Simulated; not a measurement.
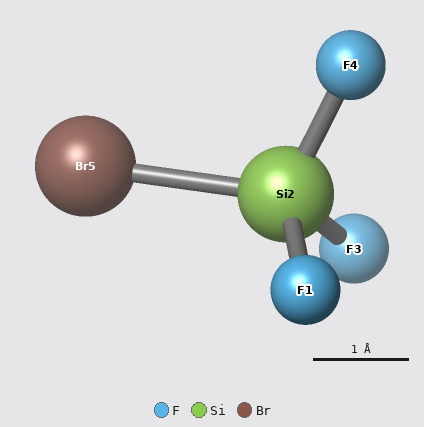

The structure (ball-and-stick view, seen at a tilt; atoms are numbered from 1 in the order of the input).

## Two runs on SiBrF₃

System: SiBrF₃, SMILES F[Si](F)(F)Br.
Method of run 1: RKS PBE0-D4/def2-TZVPP.

The geometry comes from this level: PBE0-D4/def2-TZVP. Text and figures count atoms from 1; the logs count them from 0 in places.

## The input, run 1
```yaml
crystal:
  periodic: [false, false, false]
  atoms:
    - {symbol: F, position_ang: [-0.028968, 0.035613, 1.596569]}
    - {symbol: Si, position_ang: [0.067125, -0.086262, 0.036828]}
    - {symbol: F, position_ang: [-0.415976, -1.518860, -0.376893]}
    - {symbol: F, position_ang: [1.570838, 0.066540, -0.378366]}
    - {symbol: Br, position_ang: [-1.143020, 1.429369, -0.919639]}
basis:
  gaussian: {orbitals: def2-TZVPP}
hamiltonian: {xc: pbe0, dispersion: d4}
output: {orbitals: {seedname: orbitals}}
```

Hardware: 2 CPU threads, shared host.

## Output (run 1)
```
Functional definition: PBE0
  parameter a = 0.25
  parameter kappa = 0.804
  parameter beta = 0.06672455060314922
  exchange = (1 - a)*pbe_x(kappa = kappa, mu = beta*pi^2/3) + a*exact_x
  correlation = pbe_c(beta = beta)
1172 factors; their error is unknown
mean field evaluation 1: about -86062.4726 eV, gradient 5.1e1 eV
mean field evaluation 2: about -86058.3609 eV, gradient 7.6e1 eV
mean field evaluation 4: about -86065.8636 eV, gradient 8.8e-1 eV
mean field evaluation 8: about -86066.3450 eV, gradient 4.2e-1 eV
mean field evaluation 16: about -86066.3452 eV, gradient 1.6e-5 eV
mean field -86066.34517446 eV, -3162.8798472973 hartree, gradient 1.6e-5 eV, S^2 0.000000; 0 other end points of the search recorded, 0 dependent functions left out
reference -86066.34519634 eV, -3162.8798481016 hartree; 38, 38 occupied and 145, 145 virtual orbitals, 1172 factors
Total energy: -86066.45775860 eV, -3162.8839846883 hartree
```

The input of run 2 differs as follows (lines with − go, lines with + come):
```diff
-  gaussian: {orbitals: def2-TZVPP}
+  gaussian: {orbitals: "def2-QZVPP.json"}
```

How does run 2 compare with run 1?

The total energy of run 2 is 50.3 kcal/mol lower, which measures the change of settings and not a stability. The LUMO goes from −0.03 to −0.23 eV. The basis functions go from 183 to 330.

## Output (run 2)
```
Functional definition: PBE0
  parameter a = 0.25
  parameter kappa = 0.804
  parameter beta = 0.06672455060314922
  exchange = (1 - a)*pbe_x(kappa = kappa, mu = beta*pi^2/3) + a*exact_x
  correlation = pbe_c(beta = beta)
1485 factors; their error is unknown
mean field evaluation 1: about -86064.8397 eV, gradient 5.2e1 eV
mean field evaluation 2: about -86060.5656 eV, gradient 7.8e1 eV
mean field evaluation 4: about -86068.3350 eV, gradient 1.3e0 eV
mean field evaluation 8: about -86068.5267 eV, gradient 5.9e-2 eV
mean field -86068.52666648 eV, -3162.9600156504 hartree, gradient 2.6e-5 eV, S^2 0.000000; 0 other end points of the search recorded, 0 dependent functions left out
reference -86068.52669227 eV, -3162.9600165983 hartree; 38, 38 occupied and 292, 292 virtual orbitals, 1485 factors
Total energy: -86068.63925453 eV, -3162.9641531850 hartree
```

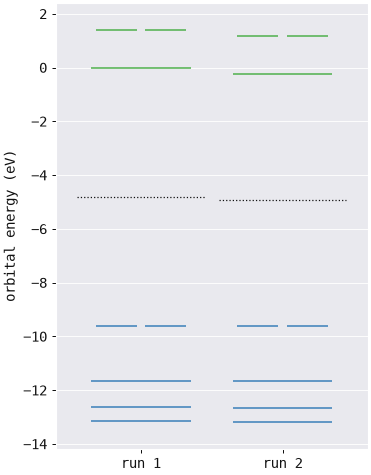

The five highest filled and three lowest empty orbital energies of the two runs; the dotted lines part filled from empty levels. The HOMO–LUMO gap is 9.57 eV in run 1 and 9.39 eV in run 2.

## The two runs side by side

```tsv
quantity	run 1	run 2
outcome	converged	converged
total energy (hartree)	−3162.883985	−3162.964153
HOMO (eV)	−9.60	−9.61
LUMO (eV)	−0.03	−0.23
basis functions	183	330
wall time (shared host)	4.7 s	13 s
```
